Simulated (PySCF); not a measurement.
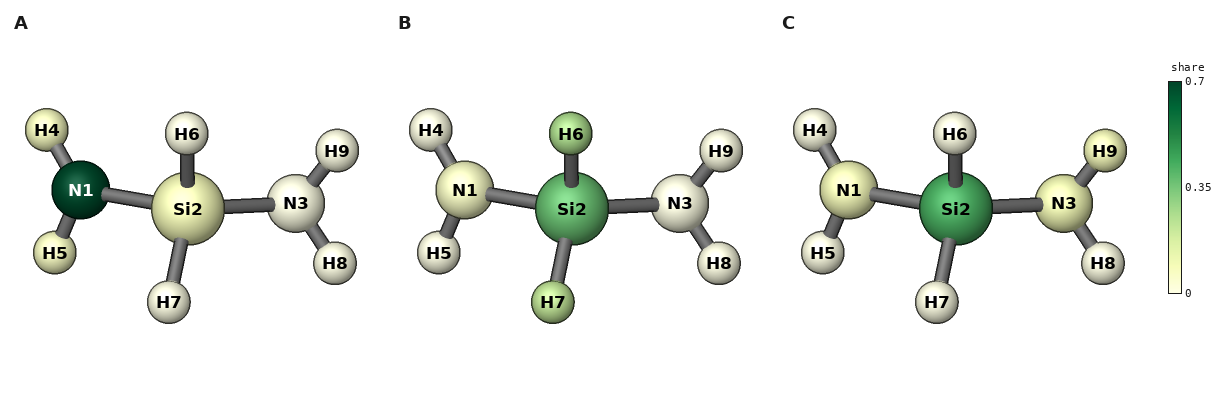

Each panel colours the atoms by their Löwdin share in one orbital (up to four of the largest shares; other atoms are shown as zero). Geometry: a frame of a GFN2-xTB molecular-dynamics simulation, not a minimum. Level of theory: PBE0/def2-SVPD (PySCF 2.14.0).

### The panels show the HOMO−2, HOMO, LUMO, in some order. Which is which?

A: HOMO, −7.17 eV; N1 0.69, Si2 0.09, H4 0.07, H5 0.07
B: HOMO−2, −9.27 eV; Si2 0.37, H6 0.26, H7 0.22, N1 0.06
C: LUMO, 0.46 eV; Si2 0.42, N3 0.09, N1 0.08, H9 0.08

The TDDFT PBE0/def2-SVPD run behind this (9 atoms in its input) took 11 s of wall time on one thread (processor not recorded).
